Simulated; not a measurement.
# BFH6Si: the cost of one run

Program: an electronic-structure code. Level of theory: RKS B3LYP/6-31G*. These are calculated values, not measurements.

**1. The structure to begin with**

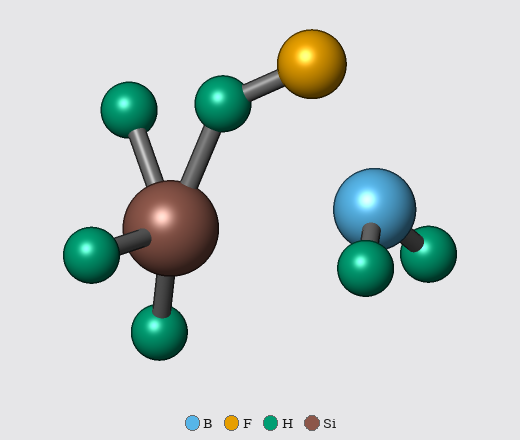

Start, viewed from a chosen angle; boron blue, fluorine amber, hydrogen teal, silicon brown.

Structure file:

```xyz
9

B     0.0000    0.0000    0.0000
F     0.0000    0.0000    1.6700
H     1.0305    0.0000   -0.5950
H    -1.0305    0.0000   -0.5950
Si    0.0940   -2.1331    0.7095
H    -0.6959   -2.9783   -0.1812
H     1.4817   -2.5871    0.7061
H    -0.4425   -2.2202    2.0645
H     0.0470   -1.0657    1.6785
```

**2. A restrained relaxation towards end A**

Springs on the bonds that form and break draw the guess towards this end; the thresholds are loose.

The input, input.yaml:

```yaml
crystal:
  periodic: [false, false, false]
  atoms:
    - { symbol: B, position_ang: [0.0, 0.0, 0.0] }
    - { symbol: F, position_ang: [0.0, 0.0, 1.67] }
    - { symbol: H, position_ang: [1.0305, 0.0, -0.595] }
    - { symbol: H, position_ang: [-1.0305, 0.0, -0.595] }
    - { symbol: Si, position_ang: [0.094, -2.1331, 0.7095] }
    - { symbol: H, position_ang: [-0.6959, -2.9783, -0.1812] }
    - { symbol: H, position_ang: [1.4817, -2.5871, 0.7061] }
    - { symbol: H, position_ang: [-0.4425, -2.2202, 2.0645] }
    - { symbol: H, position_ang: [0.047, -1.0657, 1.6785] }
basis:
  gaussian: { orbitals: "6-31G*" }
hamiltonian:
  xc: b3lyp
relax:
  f_tol: 0.15
  max_steps: 25
  restrain:
    - { distance: [0, 4], at: 3.15, k: 30.0 }
    - { distance: [8, 1], at: 2.12, k: 30.0 }
    - { distance: [0, 1], at: 1.32, k: 30.0 }
    - { distance: [8, 4], at: 1.46, k: 30.0 }
```

The run is started by

```sh
$ dft run input.yaml --threads 1 --pin off --max-ram 2048MiB --backend cpu --events-out ev --progress --plain --runs-dir out
```

**Question.** How long does this run take on 1 thread of Intel Xeon 6975P-C (Granite Rapids), shared host, and how much memory does it need?

About 12 s, with a peak of 0.15 GiB.
